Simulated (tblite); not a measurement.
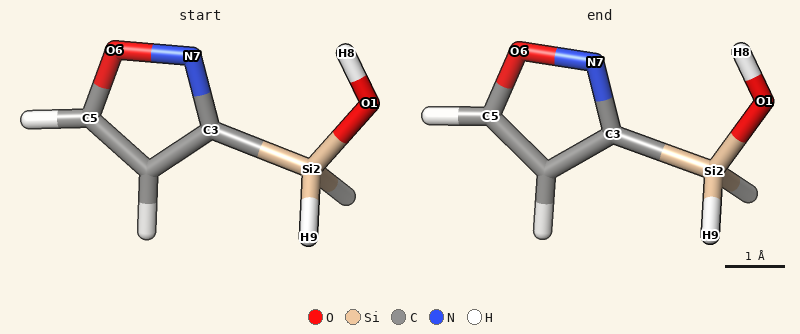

The structure of C3H5NO2Si before (left) and after (right) a relaxation, at one scale.

Style: stick. Shown at a tilt.

All numbers below come from GFN2-xTB geometry optimisation, gas phase in tblite 0.8.0. 

What changed between the two?

Answer. The N atom moves most after the best rigid fit: 0.12 Å. Largest moves by element: N 0.12 Å, O 0.10 Å, C 0.08 Å, H 0.08 Å, Si 0.05 Å. Among the contacts that change: H–Si 1.498 → 1.462 Å, C–N 1.342 → 1.308 Å, O–Si 1.651 → 1.619 Å, C–C 1.395 → 1.420 Å. Bond angles that change, for instance: H–Si–H 106.8° → 112.6°, Si–O–H 113.9° → 119.7°, Si–C–C 125.7° → 130.7°. After 38 geometry steps the energy has fallen by 16.9 kJ/mol.

Cost: the GFN2-xTB geometry optimisation behind this (12 atoms in its input) took 0.33 s of wall time on one thread of Arm Neoverse N1, with a peak memory of 0.18 GiB. The host was shared with other jobs, which can slow a run.
